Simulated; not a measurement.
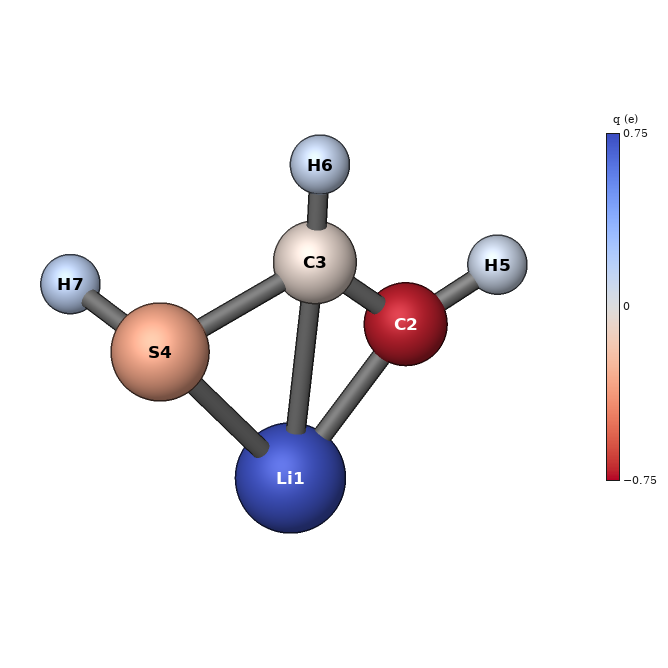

Atoms are coloured by their Mulliken charges. Computed geometry: PBE0-D4/def2-TZVP optimisation. No frequency run is at hand to confirm it as a minimum. Properties computed with RKS PBE0-D4/def2-TZVP.

Question: Which atom carries the highest charge (most positive or least negative)?

Answer: Li1 (0.72 e).

Question: And the lowest?

Answer: C2 (−0.71 e).

List the Mulliken charges.

```csv
atom,value (e)
Li1,0.72
C2,−0.71
C3,−0.06
S4,−0.31
H5,0.09
H6,0.12
H7,0.16
```

Mulliken values depend strongly on the basis set and can even reverse the polarity of a bond.

The PBE0-D4/def2-TZVP relaxation behind this (7 atoms in its input) took 36 s of wall time on 2 threads of Arm Neoverse V1. The host was shared, so the time is rough. The program was a development build.
